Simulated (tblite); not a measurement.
**Energy and gradient calculation of C3H6FPSi**

C3H6FPSi, SMILES C#CC[SiH](F)P, computed with GFN2-xTB, R-SCC (tblite 0.8.0).

The geometry comes from this level: GFN2-xTB.

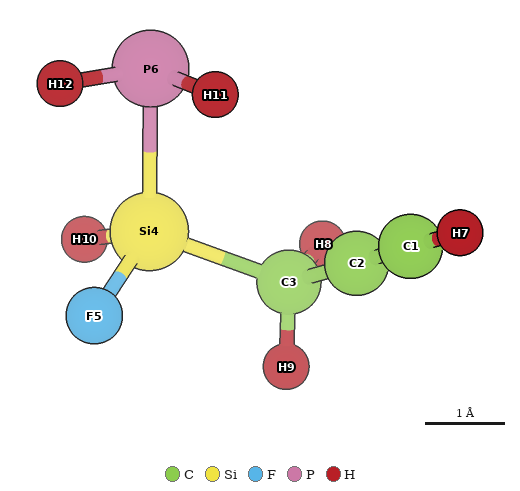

*The input geometry (ball-and-stick view, seen at a tilt; atoms are numbered from 1 in the order of the input).*

Bond lengths as drawn: C–C 1.20 to 1.44 Å, C–H 1.05 to 1.09 Å, C–Si 1.91 Å, F–Si 1.62 Å, H–P 1.38 to 1.39 Å, H–Si 1.46 Å and P–Si 2.24 Å.

### The input (calc.py)
```python
import json
import numpy as np
from tblite.interface import Calculator
from tblite.interface import symbols_to_numbers

geometry = """
C     -2.076060    -1.157040     0.732030
C     -0.997220    -1.217960     0.216220
C      0.306400    -1.247190    -0.402380
Si     1.030870     0.508650    -0.635950
F      0.238640     1.152330    -1.896990
P      0.809070     1.737210     1.224430
H     -3.023370    -1.138470     1.181960
H      0.978850    -1.845050     0.216030
H      0.226290    -1.735910    -1.375960
H      2.407450     0.471820    -1.114770
H     -0.558680     1.540630     1.318120
H      0.657750     2.930990     0.537270
"""
lines = [l.split() for l in geometry.strip().splitlines()]
symbols = [l[0] for l in lines]
numbers = np.array(symbols_to_numbers(symbols))
positions = np.array([l[1:4] for l in lines], float) / 0.52917721

calc = Calculator("GFN2-xTB", numbers, positions, charge=0, uhf=0)
calc.set("accuracy", 0.01)
result = calc.singlepoint()

print(f"Total energy: {result.get('energy'):.8f} Eh")
eps = np.atleast_2d(result.get("orbital-energies")) * 27.211386
occ = np.atleast_2d(result.get("orbital-occupations"))
filled = occ.sum(axis=0) if eps.shape[0] == 1 else occ[0]
homo = np.nonzero(filled > 0.5)[0].max()
print(f"HOMO {eps[0, homo]:.4f} eV")
if homo + 1 < eps.shape[1]:
    print(f"LUMO {eps[0, homo + 1]:.4f} eV, gap {eps[0, homo + 1] - eps[0, homo]:.4f} eV")
mu = result.get("dipole") * 2.541746
print(f"Dipole moment: {np.linalg.norm(mu):.4f} D, components " + " ".join(f"{c:.4f}" for c in mu))
q = result.get("charges")
g = result.get("gradient")
print("atom     charge      dE/dx        dE/dy        dE/dz   (Eh/bohr)")
for i, s in enumerate(symbols):
    print(f"{s:<2}{i + 1:<3} {q[i]:9.4f} {g[i, 0]:12.7f} {g[i, 1]:12.7f} {g[i, 2]:12.7f}")
print(f"gradient norm {np.linalg.norm(g):.6f} Eh/bohr")
out = {k: np.asarray(result.get(k)).tolist() for k in ("energy", "gradient", "charges", "dipole", "orbital-energies", "orbital-occupations")}
out.update(symbols=symbols, positions=(positions * 0.529177210903).tolist())
json.dump(out, open("results.json", "w"))
```

Launched with:
```bash
python calc.py
```

### The program's output
```
------------------------------------------------------------
  cycle        total energy    energy error   density error
------------------------------------------------------------
      1     -18.19359411330  -1.8444363E+01   2.7405885E-01
      2     -18.39812865090  -2.0453454E-01   1.4073633E-01
      3     -18.41975988845  -2.1631238E-02   9.3472341E-02
      4     -18.42457725695  -4.8173685E-03   4.6067352E-02
      5     -18.43797987707  -1.3402620E-02   2.2034476E-02
      6     -18.43741855126   5.6132582E-04   1.7984028E-02
      7     -18.43886569065  -1.4471394E-03   5.6007076E-03
      8     -18.43891104961  -4.5358966E-05   1.4546570E-03
      9     -18.43891157657  -5.2695308E-07   6.5822099E-04
     10     -18.43891238846  -8.1189215E-07   2.6257557E-04
     11     -18.43891238321   5.2485518E-09   1.3311146E-04
     12     -18.43891245788  -7.4669121E-08   3.3323023E-05
     13     -18.43891245806  -1.8301805E-10   9.8770637E-06
     14     -18.43891245851  -4.4930104E-10   2.7283165E-06
     15     -18.43891245852  -3.4319214E-12   1.4237707E-06
     16     -18.43891245852  -2.2879476E-12   6.9323078E-07
     17     -18.43891245852  -1.5525359E-12   1.6224231E-07
------------------------------------------------------------

 total:                                   0.029 sec
Total energy: -18.43891246 Eh
HOMO -10.5547 eV
LUMO -5.7712 eV, gap 4.7835 eV
Dipole moment: 1.0690 D, components 0.4855 -0.9523 0.0122
atom     charge      dE/dx        dE/dy        dE/dz   (Eh/bohr)
C 1     -0.1187   -0.0000516   -0.0000267   -0.0001075
C 2     -0.0273   -0.0000309    0.0001598   -0.0000687
C 3     -0.1295    0.0000413    0.0000761    0.0001938
Si4      0.5586   -0.0001932   -0.0000035    0.0000350
F 5     -0.2636    0.0000095    0.0000284   -0.0000624
P 6     -0.2236    0.0001933   -0.0000674    0.0001403
H 7      0.0716   -0.0001224   -0.0000562    0.0001436
H 8      0.0454    0.0002529   -0.0000889    0.0001611
H 9      0.0547   -0.0001036   -0.0001049   -0.0003213
H 10    -0.0580    0.0001397   -0.0000218   -0.0000230
H 11     0.0552   -0.0001154   -0.0000280    0.0000055
H 12     0.0352   -0.0000195    0.0001332   -0.0000965
gradient norm 0.000721 Eh/bohr
```

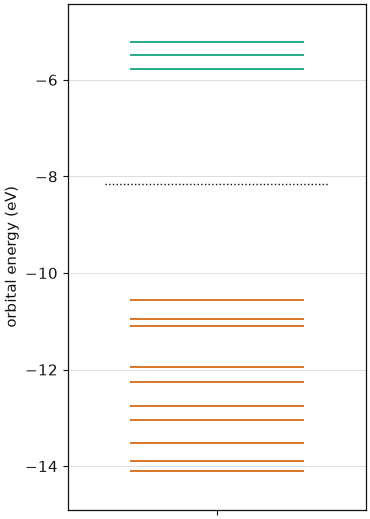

*Orbital energies near the frontier; the dotted line parts filled from empty levels, and levels within 0.02 eV of each other stand side by side.*

Highest filled −10.55 eV, lowest empty −5.77 eV, 4.78 eV apart.

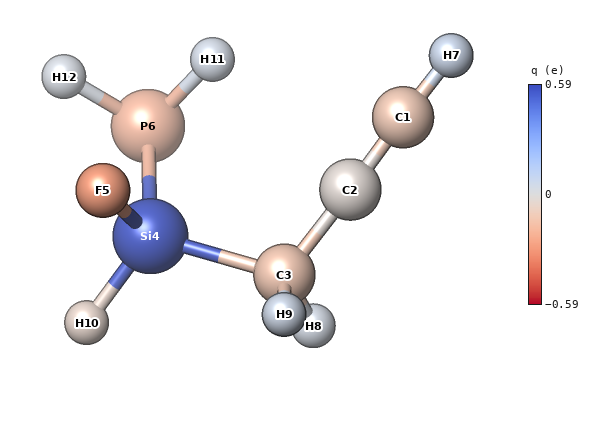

*Mulliken charges, as the colour of each atom (ball-and-stick view, seen at a tilt; atoms are numbered from 1 in the order of the input).*

By element: C −0.13 to −0.03, Si +0.56, F −0.26, P −0.22 and H −0.06 to +0.07 e.

### Key numbers

- outcome: converged
- total energy: −18.438912 hartree
- basis functions: 40
- largest force: 0.018 eV/Å
- HOMO: −10.55 eV
- LUMO: −5.77 eV
- dipole moment: 1.07 D
- hardware: 1 thread of Intel Xeon @ 2.50GHz (Skylake/Cascade Lake), 189 GiB of memory available, shared host
- peak memory: 0.067 GiB

Settings chosen away from the usual ones: accuracy.

Run time: the tblite run behind this (12 atoms in its input) took 0.49 s (wall time) on one thread of Intel Xeon at 2.5 GHz (Skylake/Cascade Lake). The machine was shared with other jobs.
